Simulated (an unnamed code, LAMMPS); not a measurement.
# Amorphous 86SiO2-14P2O5 (mol %) (100 atoms): geometry optimisation, part 2 of 4

How does amorphous 86SiO2-14P2O5 (mol %) (100 atoms) relax, and what do bonds, charges and levels look like afterwards?

unnamed code; Kohn-Sham DFT, PBE, PAW (set soft_2), plane waves.

The cell: 24 Si, 8 P and 68 O. The quench rate of 50 K/ps far exceeds what a furnace or splat quench reaches. The starting topology of bonds comes from the classical model. Sampling is at Γ alone, for a cell whose shortest periodic width is 11 Å.

So far. Step 3 (Single point at the start): Neighbours are counted within 2.16 Å (O-Si), 1.98 Å (O-P).

### Step 4. Cell and atoms relaxed

Cell and atoms are freed together, to release stress as well as forces.

Contents of input.yaml:

```yaml
crystal:
  lattice:
    - [11.3993, 0.0, 0.0]
    - [0.0, 11.3993, 0.0]
    - [0.0, 0.0, 11.3993]
  atoms:
    [... the 100 atom lines of step 3 ...]
kpoints:
  mp_grid: { grid: [1, 1, 1] }
hamiltonian:
  xc: pbe
scf:
  occupations: { method: fermi_dirac, width: 0.025 }
output:
  forces: true
relax:
  f_tol: 0.04
  max_steps: 250
  cell: {}
```

On the command line:

```bash
$ dft run input.yaml --threads 4 --pin off --max-ram 8192MiB --backend cpu --events-out ev --progress --plain --runs-dir out
```

Numbers of over 12 decimals in the logs are rounded to 6 here.

What it wrote:

```text
[...]
Crystal: 100 atoms, lattice volume = 1481.271 Å³
Basis set: ecut = 420 eV, 28887 PW (Γ), exchange–correlation on 160×160×160 points (8 copies of the dense FFT grid, shifted against one another)
Bands: 372, of which v1, the nominal top of the filled ones, is band 272 counted from 1 (271 counted from 0)
Symmetry: 1 space group operations
[...]
k-points: 1
[...]
SCF iter   1: F=—  HF=-59967.815567 eV  |F-HF|=—  |Δ(HF+E_count)|=         —  Δρ=3.18e-3  dr2=2.22e-1  ethr=1.77e-3  ⟨swp⟩=7.0  Hψ=1957  notcnv=0  defer=73
[...]
SCF iter   9: F=-59967.763381 eV  HF=-59967.763381 eV  |F-HF|=4.70e-8  |Δ(HF+E_count)|=   6.09e-8  Δρ=2.49e-6  dr2=9.08e-8  ethr=1.84e-11  ⟨swp⟩=3.0  Hψ=1363  notcnv=0
SCF 1 converged in 9 iterations: F = -59967.763381 eV  dr2 = 9.08e-8
[...]
relax step   1: F+E_penalty+E_count = -59967.76338093 eV  Δ(F+E_penalty+E_count) = +0.000e0 eV  max|allowed force component| = 3.662e0 eV/Å  Δτ_max = 0.0000 Å  P = +0.456 GPa  Ω = 1481.271 Å³  (9 SCF iters, dr2 threshold 1.00e-7 eV, accepted)
[... from here on, the SCF cycles and remarks between the steps are left out ...]
relax step   2: F+E_penalty+E_count = -59969.75248633 eV  Δ(F+E_penalty+E_count) = -1.989e0 eV  max|allowed force component| = 2.726e0 eV/Å  Δτ_max = 0.1023 Å  P = +0.477 GPa  Ω = 1467.242 Å³  energy of the carried Pulay correction = +4.835e-2 eV  (7 SCF iters, dr2 threshold 1.00e-5 eV, accepted)
relax step   3: F+E_penalty+E_count = -59972.01072801 eV  Δ(F+E_penalty+E_count) = -2.258e0 eV  max|allowed force component| = 1.234e0 eV/Å  Δτ_max = 0.1679 Å  P = -0.123 GPa  Ω = 1446.053 Å³  energy of the carried Pulay correction = +1.222e-1 eV  (8 SCF iters, dr2 threshold 1.00e-5 eV, accepted)
relax step   4: F+E_penalty+E_count = -59972.93765517 eV  Δ(F+E_penalty+E_count) = -9.269e-1 eV  max|allowed force component| = 7.346e-1 eV/Å  Δτ_max = 0.2000 Å  P = +0.077 GPa  Ω = 1432.284 Å³  energy of the carried Pulay correction = +1.708e-1 eV  (8 SCF iters, dr2 threshold 1.00e-5 eV, accepted)
relax step   5: F+E_penalty+E_count = -59973.33318260 eV  Δ(F+E_penalty+E_count) = -3.955e-1 eV  max|allowed force component| = 4.596e-1 eV/Å  Δτ_max = 0.2000 Å  P = -0.211 GPa  Ω = 1426.524 Å³  energy of the carried Pulay correction = +1.913e-1 eV  (8 SCF iters, dr2 threshold 1.00e-5 eV, accepted)
relax step   6: F+E_penalty+E_count = -59973.48242166 eV  Δ(F+E_penalty+E_count) = -1.492e-1 eV  max|allowed force component| = 2.772e-1 eV/Å  Δτ_max = 0.2000 Å  P = -0.028 GPa  Ω = 1420.869 Å³  energy of the carried Pulay correction = +2.115e-1 eV  (7 SCF iters, dr2 threshold 1.00e-5 eV, accepted)
relax step   7: F+E_penalty+E_count = -59973.52496952 eV  Δ(F+E_penalty+E_count) = -4.255e-2 eV  max|allowed force component| = 2.553e-1 eV/Å  Δτ_max = 0.1141 Å  P = -0.052 GPa  Ω = 1419.970 Å³  energy of the carried Pulay correction = +2.147e-1 eV  (7 SCF iters, dr2 threshold 4.80e-6 eV, accepted)
relax step   8: F+E_penalty+E_count = -59973.60729007 eV  Δ(F+E_penalty+E_count) = -8.232e-2 eV  max|allowed force component| = 4.691e-1 eV/Å  Δτ_max = 0.2000 Å  P = -0.015 GPa  Ω = 1418.329 Å³  energy of the carried Pulay correction = +2.206e-1 eV  (8 SCF iters, dr2 threshold 4.07e-6 eV, accepted)
relax step   9: F+E_penalty+E_count = -59973.63362918 eV  Δ(F+E_penalty+E_count) = -2.634e-2 eV  max|allowed force component| = 6.990e-1 eV/Å  Δτ_max = 0.1393 Å  P = -0.283 GPa  Ω = 1416.132 Å³  energy of the carried Pulay correction = +2.284e-1 eV  (7 SCF iters, dr2 threshold 1.00e-5 eV, accepted)
relax step  10: F+E_penalty+E_count = -59973.65636946 eV  Δ(F+E_penalty+E_count) = -2.274e-2 eV  max|allowed force component| = 6.861e-1 eV/Å  Δτ_max = 0.2000 Å  P = +0.312 GPa  Ω = 1404.387 Å³  energy of the carried Pulay correction = +2.707e-1 eV  (8 SCF iters, dr2 threshold 1.00e-5 eV, rejected (line search))
relax step  11: F+E_penalty+E_count = -59973.71251681 eV  Δ(F+E_penalty+E_count) = -7.889e-2 eV  max|allowed force component| = 1.496e-1 eV/Å  Δτ_max = 0.1000 Å  P = -0.014 GPa  Ω = 1412.906 Å³  energy of the carried Pulay correction = +2.400e-1 eV  (11 SCF iters, accepted)
relax step  12: F+E_penalty+E_count = -59973.72990608 eV  Δ(F+E_penalty+E_count) = -1.739e-2 eV  max|allowed force component| = 6.581e-2 eV/Å  Δτ_max = 0.1000 Å  P = -0.045 GPa  Ω = 1412.991 Å³  energy of the carried Pulay correction = +2.397e-1 eV  (7 SCF iters, dr2 threshold 1.40e-6 eV, accepted)
relax step  13: F+E_penalty+E_count = -59973.73813251 eV  Δ(F+E_penalty+E_count) = -8.226e-3 eV  max|allowed force component| = 5.846e-2 eV/Å  Δτ_max = 0.0511 Å  P = -0.009 GPa  Ω = 1411.729 Å³  energy of the carried Pulay correction = +2.442e-1 eV  (8 SCF iters, dr2 threshold 2.71e-7 eV, accepted)
relax step  14: F+E_penalty+E_count = -59973.73903218 eV  Δ(F+E_penalty+E_count) = -8.997e-4 eV  max|allowed force component| = 3.946e-2 eV/Å  Δτ_max = 0.0226 Å  P = +0.010 GPa  Ω = 1411.894 Å³  energy of the carried Pulay correction = +2.437e-1 eV  (7 SCF iters, dr2 threshold 2.14e-7 eV, accepted)
relax step  15: F+E_penalty+E_count = -59973.57531518 eV  Δ(F+E_penalty+E_count) = +1.637e-1 eV  max|allowed force component| = 3.975e-2 eV/Å  Δτ_max = 0.0000 Å  P = -0.240 GPa  Ω = 1411.894 Å³  stress off target by 2.78e-1 GPa  SCF on the basis re-selected at this cell (its energy is not comparable with the rows above)  (7 SCF iters)
relax step  16: F+E_penalty+E_count = -59973.56721081 eV  Δ(F+E_penalty+E_count) = +8.104e-3 eV  max|allowed force component| = 3.464e-1 eV/Å  Δτ_max = 0.2000 Å  P = +0.146 GPa  Ω = 1401.226 Å³  energy of the carried Pulay correction = +3.683e-2 eV  (9 SCF iters, dr2 threshold 1.94e-7 eV, rejected (line search))
relax step  17: F+E_penalty+E_count = -59973.60064029 eV  Δ(F+E_penalty+E_count) = -2.533e-2 eV  max|allowed force component| = 3.160e-2 eV/Å  Δτ_max = 0.0214 Å  P = +0.112 GPa  Ω = 1405.873 Å³  energy of the carried Pulay correction = +2.083e-2 eV  (12 SCF iters, accepted)
relax step  18: F+E_penalty+E_count = -59973.60342294 eV  Δ(F+E_penalty+E_count) = -2.783e-3 eV  max|allowed force component| = 5.982e-2 eV/Å  Δτ_max = 0.0471 Å  P = +0.008 GPa  Ω = 1405.683 Å³  energy of the carried Pulay correction = +2.151e-2 eV  (9 SCF iters, dr2 threshold 4.56e-8 eV, accepted)
relax step  19: F+E_penalty+E_count = -59973.59542899 eV  Δ(F+E_penalty+E_count) = +7.994e-3 eV  max|allowed force component| = 9.193e-2 eV/Å  Δτ_max = 0.0880 Å  P = -0.030 GPa  Ω = 1406.849 Å³  energy of the carried Pulay correction = +1.748e-2 eV  (8 SCF iters, dr2 threshold 2.24e-7 eV, rejected (line search))
relax step  20: F+E_penalty+E_count = -59973.60435432 eV  Δ(F+E_penalty+E_count) = -9.314e-4 eV  max|allowed force component| = 1.417e-2 eV/Å  Δτ_max = 0.0173 Å  P = +0.006 GPa  Ω = 1405.695 Å³  energy of the carried Pulay correction = +2.147e-2 eV  (11 SCF iters, accepted)
relax step  21: F+E_penalty+E_count = -59973.58418678 eV  Δ(F+E_penalty+E_count) = +2.017e-2 eV  max|allowed force component| = 1.413e-2 eV/Å  Δτ_max = 0.0000 Å  P = -0.011 GPa  Ω = 1405.695 Å³  stress off target by 1.66e-2 GPa  SCF on the basis re-selected at this cell (its energy is not comparable with the rows above)  (5 SCF iters)
[...]
SCF converged after 5 iterations
Free energy (F): -59973.584187 eV
[...]
Internal energy: -59973.584187 eV  (E = F + TS)
E sigma→0 (E₀):  -59973.584187 eV
Fermi energy:    4.973973 eV
[...]
--- Forces (eV/Å), atoms counted from 1 ---
  atom   1  Si     0.00242538    -0.00019466    -0.00574898
  atom   2  Si     0.00115604    -0.00513133    -0.00551002
  atom   3  Si     0.00582912     0.00121329    -0.00378421
  atom   4  Si    -0.00195636    -0.00778804     0.00205916
  atom   5  Si     0.00205870    -0.00340818     0.00461394
  atom   6  Si    -0.00575981    -0.00133309     0.00475481
  atom   7  Si    -0.00471519    -0.00622131     0.00661473
  atom   8  Si    -0.00530936     0.00045106    -0.00077535
  atom   9  Si     0.00545764     0.00523732     0.00189218
  atom  10  Si    -0.00103313    -0.00078335    -0.00064198
  atom  11  Si     0.00036555     0.00152162    -0.00051654
  atom  12  Si     0.00502933     0.00538540     0.00032490
  atom  13  Si     0.00638199    -0.00661514     0.00236915
  atom  14  Si     0.00085694    -0.00006137     0.00143442
[...]
atom  99  O     -0.00067470     0.00608704     0.00100296
  atom 100  O     -0.00064470     0.00135917    -0.00259338
  max |Σ_I F_I| component: 9.98e-6 eV/Å
--- Stress (GPa, compression-positive) ---
       -0.007820       0.002860      -0.000471
        0.002862      -0.014182       0.002954
       -0.000470       0.002955      -0.010169
  P = ⅓ Tr σ = -0.0107 GPa (-0.107 kbar)
--- Relaxed structure (19 steps of the walk, 16 accepted, 2 SCFs on fresh bases) ---
  F+E_penalty+E_count = -59973.58418678 eV   max|allowed force component| = 1.413e-2 eV/Å   (the final SCF, on the basis selected at the relaxed cell)
  cell:  # Å, volume = 1405.6946 Å³
    - [11.201983, 0.030870, -0.112574]
    - [0.030870, 11.147605, -0.022021]
    - [-0.112574, -0.022021, 11.258048]
  atoms:
    - { symbol: Si, position: [0.741317, 0.442961, 0.496340] }
    - { symbol: Si, position: [0.544074, 0.944939, 0.152998] }
    - { symbol: Si, position: [0.479258, 0.566623, 0.510897] }
    - { symbol: Si, position: [0.915165, 0.624400, 0.614983] }
[...]
- { symbol: O, position: [0.668909, 0.388859, 0.818813] }
```

The job ended after 5.6 min (4 threads of Arm Neoverse V1, shared host; peak memory 1.8 GiB).

The steps of the relaxation:

| step | energy less that of the first step (eV) | largest force component (eV/Å) | pressure (GPa) | volume (Å³) |
| --- | --- | --- | --- | --- |
| 1 | 0.0000 | 3.6620 | 0.46 | 1481.27 |
| 2 | -1.9891 | 2.7256 | 0.48 | 1467.24 |
| 3 | -4.2473 | 1.2339 | -0.12 | 1446.05 |
| 4 | -5.1743 | 0.7346 | 0.08 | 1432.28 |
| 5 | -5.5698 | 0.4596 | -0.21 | 1426.52 |
| 6 | -5.7190 | 0.2772 | -0.03 | 1420.87 |
| 7 | -5.7616 | 0.2553 | -0.05 | 1419.97 |
| 8 | -5.8439 | 0.4691 | -0.01 | 1418.33 |
| 9 | -5.8702 | 0.6990 | -0.28 | 1416.13 |
| 10 | -5.8930 | 0.6861 | 0.31 | 1404.39 |
| 11 | -5.9491 | 0.1496 | -0.01 | 1412.91 |
| 12 | -5.9665 | 0.0658 | -0.04 | 1412.99 |
| 13 | -5.9748 | 0.0585 | -0.01 | 1411.73 |
| 14 | -5.9757 | 0.0395 | 0.01 | 1411.89 |
| 15* | -5.8119 | 0.0397 | -0.24 | 1411.89 |
| 16 | -5.8038 | 0.3464 | 0.15 | 1401.23 |
| 17 | -5.8373 | 0.0316 | 0.11 | 1405.87 |
| 18 | -5.8400 | 0.0598 | 0.01 | 1405.68 |
| 19 | -5.8320 | 0.0919 | -0.03 | 1406.85 |
| 20 | -5.8410 | 0.0142 | 0.01 | 1405.69 |
| 21* | -5.8208 | 0.0141 | -0.01 | 1405.69 |

Relaxation steps marked * repeat the geometry before them on a plane-wave basis chosen anew for their cell, so energy and pressure can jump there. Relaxation steps 10, 16, 19 were tried and not accepted.

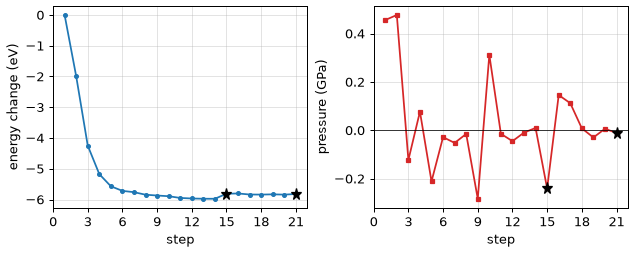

Energy and pressure along the relaxation. Stars mark steps on a basis chosen anew.

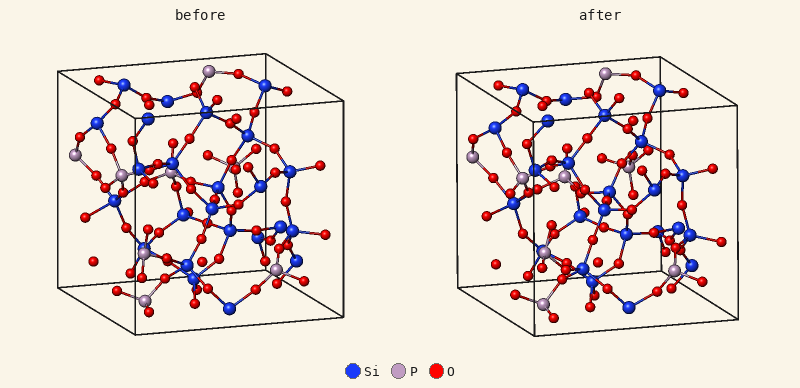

Before and after, at one scale. Bonds to atoms that aren't drawn are left out.

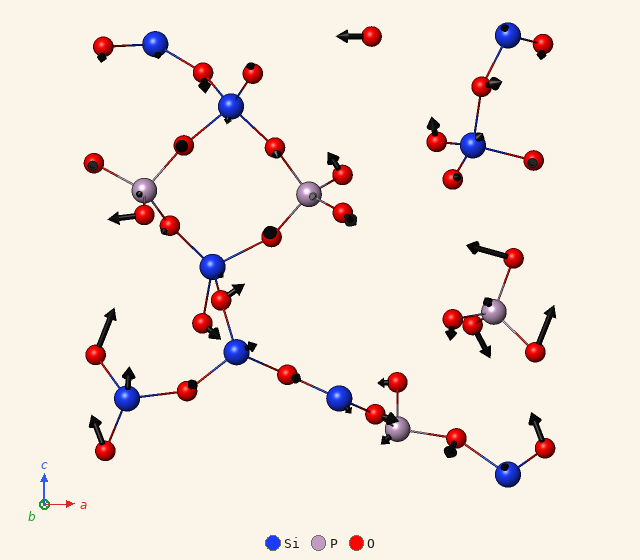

Displacements in the relaxation, exaggerated, measured against the changing cell; the longest in the cell stands for 0.86 Å. Drawn is a slice 4 Å thick, seen along the normal of the ac plane. Bonds to atoms that aren't drawn are left out.

| cell as run | before | after | change |
| --- | --- | --- | --- |
| a (Å) | 11.399 | 11.203 | -1.7 % |
| b (Å) | 11.399 | 11.148 | -2.2 % |
| c (Å) | 11.399 | 11.259 | -1.2 % |
| α (°) | 90.00 | 90.23 | +0.3 % |
| β (°) | 90.00 | 91.15 | +1.3 % |
| γ (°) | 90.00 | 89.68 | -0.4 % |
| volume (Å³/atom) | 14.81 | 14.06 | -5.1 % |

The atoms that moved most (Å, as changes of fractional coordinates times the final cell):

| atom | dx | dy | dz | length |
| --- | --- | --- | --- | --- |
| O94 | -0.666 | 0.530 | 0.153 | 0.865 |
| O98 | -0.141 | 0.104 | 0.827 | 0.846 |
| O52 | 0.270 | -0.026 | 0.685 | 0.737 |
| O56 | 0.101 | -0.402 | -0.431 | 0.598 |
| O59 | -0.171 | 0.311 | 0.479 | 0.596 |
| O97 | -0.354 | -0.156 | -0.367 | 0.533 |
| O72 | 0.470 | -0.196 | 0.090 | 0.517 |
| O69 | 0.240 | -0.031 | -0.452 | 0.512 |

The relaxation changed the energy by -58.2 meV/atom, and atoms moved by 0.30 Å r.m.s., 0.86 Å at most.

### Step 5. Local order after relaxation

Bonds before and after, by the cutoffs listed below:

| pair | bonds before | bonds after | mean before (Å) | mean after (Å) | spread before (Å) | spread after (Å) |
| --- | --- | --- | --- | --- | --- | --- |
| O-Si | 97 | 97 | 1.635 | 1.637 | 0.051 | 0.032 |
| O-P | 32 | 32 | 1.530 | 1.555 | 0.026 | 0.056 |

Density 2.37 g/cm³, 14.06 Å³ an atom.

Pair distribution functions g(r), in bins of 0.2 Å:

| r (Å) | total | O-O | O-Si | O-P | Si-Si | Si-P | P-P |
| --- | --- | --- | --- | --- | --- | --- | --- |
| 1.40 | 0.36 | 0.00 | 0.00 | 3.31 | 0.00 | 0.00 | 0.00 |
| 1.60 | 5.00 | 0.00 | 11.96 | 10.00 | 0.00 | 0.00 | 0.00 |
| 1.80 | 0.18 | 0.00 | 0.45 | 0.35 | 0.00 | 0.00 | 0.00 |
| 2.00 | 0.00 | 0.00 | 0.00 | 0.00 | 0.00 | 0.00 | 0.00 |
| 2.20 | 0.00 | 0.00 | 0.00 | 0.00 | 0.00 | 0.00 | 0.00 |
| 2.40 | 0.40 | 0.88 | 0.00 | 0.00 | 0.00 | 0.00 | 0.00 |
| 2.60 | 2.23 | 4.82 | 0.00 | 0.00 | 0.00 | 0.00 | 0.00 |
| 2.80 | 0.83 | 1.59 | 0.13 | 0.14 | 0.47 | 0.36 | 0.00 |
| 3.00 | 0.73 | 0.69 | 0.26 | 0.22 | 2.08 | 4.47 | 1.98 |
| 3.20 | 0.72 | 0.40 | 0.36 | 0.40 | 4.84 | 2.34 | 0.00 |
| 3.40 | 0.60 | 0.53 | 0.71 | 1.16 | 0.00 | 0.00 | 0.00 |
| 3.60 | 0.82 | 0.50 | 1.15 | 1.89 | 0.00 | 0.22 | 0.00 |
| 3.80 | 1.10 | 0.78 | 1.67 | 1.56 | 0.14 | 0.19 | 1.20 |
| 4.00 | 1.24 | 0.66 | 2.12 | 1.87 | 0.24 | 0.54 | 1.10 |
| 4.20 | 1.32 | 0.81 | 1.99 | 1.53 | 1.08 | 1.30 | 2.98 |
| 4.40 | 0.88 | 0.91 | 0.78 | 0.69 | 0.60 | 1.97 | 2.68 |
| 4.60 | 0.92 | 1.17 | 0.60 | 0.73 | 0.93 | 1.10 | 0.81 |
| 4.80 | 1.08 | 1.49 | 0.51 | 0.81 | 1.26 | 1.65 | 0.75 |
| 5.00 | 1.17 | 1.58 | 0.66 | 0.74 | 1.78 | 1.16 | 0.00 |
| 5.20 | 1.14 | 1.41 | 0.80 | 0.78 | 1.22 | 1.75 | 0.00 |
| 5.40 | 0.89 | 0.79 | 1.00 | 0.88 | 1.33 | 0.59 | 1.19 |

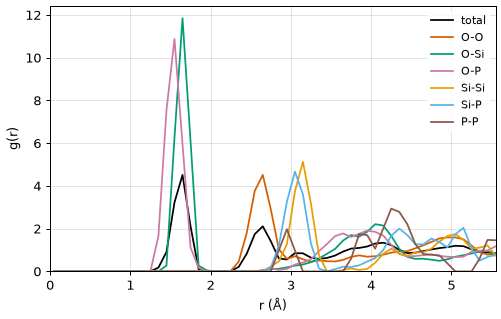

Pair distribution functions, lightly smoothed.

Bonds by pair of elements; cutoffs follow the first minimum of g(r), held within bounds set by covalent radii, and pairs that aren't listed don't count as bonded:

| pair A-B | cutoff (Å) | bonds | mean length (Å) | spread (Å) | shortest (Å) | B about A | A about B |
| --- | --- | --- | --- | --- | --- | --- | --- |
| O-Si | 2.12 | 97 | 1.64 | 0.032 | 1.59 | 1.43 | 4.04 |
| O-P | 2.08 | 32 | 1.55 | 0.056 | 1.46 | 0.471 | 4 |

How many atoms have how many bonded neighbours:

| element | mean | 1 | 2 | 4 | 5 |
| --- | --- | --- | --- | --- | --- |
| O | 1.90 | 7 | 61 | 0 | 0 |
| P | 4 | 0 | 0 | 8 | 0 |
| Si | 4.04 | 0 | 0 | 23 | 1 |

Bond angles, per cent of each kind in bins of 5°:

| angle (°) | O-Si-O | O-P-O | Si-O-Si | P-O-Si |
| --- | --- | --- | --- | --- |
| 80–85 | 0.7 | 0.0 | 0.0 | 0.0 |
| 85–90 | 1.4 | 0.0 | 0.0 | 0.0 |
| 90–95 | 1.4 | 2.1 | 0.0 | 0.0 |
| 95–100 | 2.0 | 0.0 | 0.0 | 0.0 |
| 100–105 | 9.5 | 20.8 | 0.0 | 0.0 |
| 105–110 | 38.5 | 33.3 | 0.0 | 0.0 |
| 110–115 | 37.8 | 29.2 | 0.0 | 0.0 |
| 115–120 | 6.8 | 12.5 | 0.0 | 0.0 |
| 120–125 | 0.7 | 2.1 | 5.4 | 4.3 |
| 125–130 | 0.0 | 0.0 | 0.0 | 8.7 |
| 130–135 | 0.7 | 0.0 | 2.7 | 8.7 |
| 135–140 | 0.0 | 0.0 | 8.1 | 21.7 |
| 140–145 | 0.0 | 0.0 | 21.6 | 21.7 |
| 145–150 | 0.0 | 0.0 | 16.2 | 13.0 |
| 150–155 | 0.0 | 0.0 | 10.8 | 4.3 |
| 155–160 | 0.0 | 0.0 | 10.8 | 4.3 |
| 160–165 | 0.0 | 0.0 | 5.4 | 13.0 |
| 165–170 | 0.7 | 0.0 | 10.8 | 0.0 |
| 170–175 | 0.0 | 0.0 | 5.4 | 0.0 |
| 175–180 | 0.0 | 0.0 | 2.7 | 0.0 |

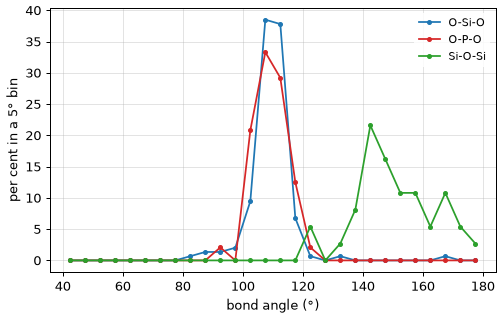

Distributions of the most common bond angles.

Bond angles (no mean is given where the spread exceeds 20°):

| angle | count | mean (°) | spread (°) |
| --- | --- | --- | --- |
| O-Si-O | 148 | 109 | 7.7 |
| O-P-O | 48 | 109 | 5.8 |
| Si-O-Si | 37 | 150 | 13.4 |
| P-O-Si | 23 | 143 | 10.8 |
| P-O-P | 1 | 129 | 0 |

Oxygen atoms by the number of network formers (Si, P, Ge, B, Al, As, Ga) bound to them:

| network formers bound to O | O atoms | per cent |
| --- | --- | --- |
| 0 | 0 | 0 |
| 1 | 7 | 10.3 |
| 2 | 61 | 89.7 |

Network units: each former by its oxygen neighbours and how many of them bridge to another former:

| former | O neighbours | bridging O | atoms |
| --- | --- | --- | --- |
| Si | 4 | 4 | 23 |
| Si | 5 | 5 | 1 |
| P | 4 | 2 | 1 |
| P | 4 | 3 | 5 |
| P | 4 | 4 | 2 |

Bond length by coordination (bonds to H left out):

| element | coordination | atoms | mean bond length (Å) |
| --- | --- | --- | --- |
| O | 1 | 7 | 1.47 |
| O | 2 | 61 | 1.62 |
| Si | 4 | 23 | 1.63 |
| Si | 5 | 1 | 1.73 |

Rings of the network by King's shortest-path rule, up to 12 atoms, one path for each pair of neighbours; H, halogens, alkali and alkaline-earth atoms are left out, and the last column divides by all other atoms, bonded or not:

| ring size (atoms) | rings | per network atom |
| --- | --- | --- |
| 8 | 5 | 0.05 |
| 10 | 9 | 0.09 |
| 12 | 11 | 0.11 |

For some of the pairs, g(r) has its first main peak near 2.6 Å (O-O), 1.6 Å (O-Si), 1.6 Å (O-P), 3.1 Å (Si-Si) and 3.1 Å (Si-P). With the cutoffs above, 90 % of O atoms have 2, all P atoms have 4 and 96 % of Si atoms have 4 bonded neighbours. The O-Si-O angle averages 109° with a spread of 8°. 90 % of the oxygens bridge two formers (Si and P) and 10 % are non-bridging. The commonest Si unit has 4 oxygens, 4 of them shared with other formers (23 of 24 atoms). Rings of 12 atoms are the most common (44 % of those counted); sizes run from 8 to 12, where the search stops.

(Continued in part 3 of 4.)

[Logs are printed without paths, hosts, clocks, repeated set-up lines and the standing remarks that a program may print on its own settings, such as how far it seeks lower states.]

[Hosts, paths, dates, database ids (printed as entryN), source tags and the programs' standing remarks are cut or masked in the printed files.]
